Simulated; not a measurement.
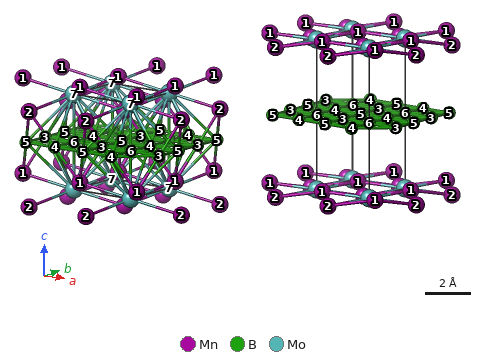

Two geometries of a crystal of Mn$_{2}$B$_{4}$Mo (a generated structure, set up in P-3m1) (coarse preliminary run), drawn at one scale. One is the start of a relaxation, the other its converged end. A ball-and-stick model of the cell of the calculation, seen slightly off an axis.

The calculation used an electronic-structure code, DFT PBE, scalar-relativistic, plane waves, PAW. Settings: plane-wave cutoff 420 eV; k-point mesh 6 × 6 × 4; occupations gaussian; smearing width 0.1 eV; collinear spin; cell and atoms relaxed; force threshold 0.04 eV/Å; at most 70 steps.

> Which of the two is the end point?

The left one is the relaxed one. The largest moves relative to the cell, 0.49 Å, are those of Mn1 and Mn2. Mn2 goes along −c. B and Mo stay in place. The volume changes by −25.7 %, with a = b 3.950 → 4.268 Å (+8.1 %), c 6.715 → 4.274 Å (−36.3 %). Among the contacts that change: Mn1–B3 3.371 → 1.965 Å, B6–Mo7 3.357 → 2.137 Å, B3–Mo7 3.895 → 3.020 Å, Mn1–Mn2 2.310 → 2.746 Å. New bonds form, among them: B6–Mo7 (3.36 → 2.14 Å), Mn1–B3 (3.37 → 1.97 Å), Mn1–B4 (3.37 → 1.97 Å), Mn1–B5 (3.37 → 1.97 Å). Bond angles that change, for instance: Mo7–Mn2–Mo7 119.4° → 114.5°, Mn1–Mo7–Mn2 60.6° → 65.5°, Mn1–Mo7–Mn1 119.4° → 114.5°. The space group stays P-3m1 (No. 164). After 12 accepted moves (14 points after the start) the energy has fallen by 6.435 eV per cell of the calculation. Largest force component: 2.4 eV/Å at the start, 0.0027 eV/Å at the end. The pressure goes from −3.43 to 0.17 GPa. The line search rejected the trial step at point 11 of the run. At 1 point the geometry stayed and the basis and grid were re-selected for the new cell (energy shift of 3.7 meV per cell of the calculation at most each time). The program noted that the starting moments weren't kept. The run may lie on a higher electronic state than the lowest, so the end point isn't shown to be the ground-state structure.

A run of the PBE cell relaxation behind this (7 atoms in its input) took 7 min of wall time on one thread of Intel Xeon Platinum 8259CL (Skylake/Cascade Lake), with a peak memory of 0.53 GiB. The command was `dft run input.yaml --threads 1 --pin off --max-ram 2560MiB --backend cpu --events-out ev --progress --plain --runs-dir out`. The host was shared with other jobs. The program was a development build.
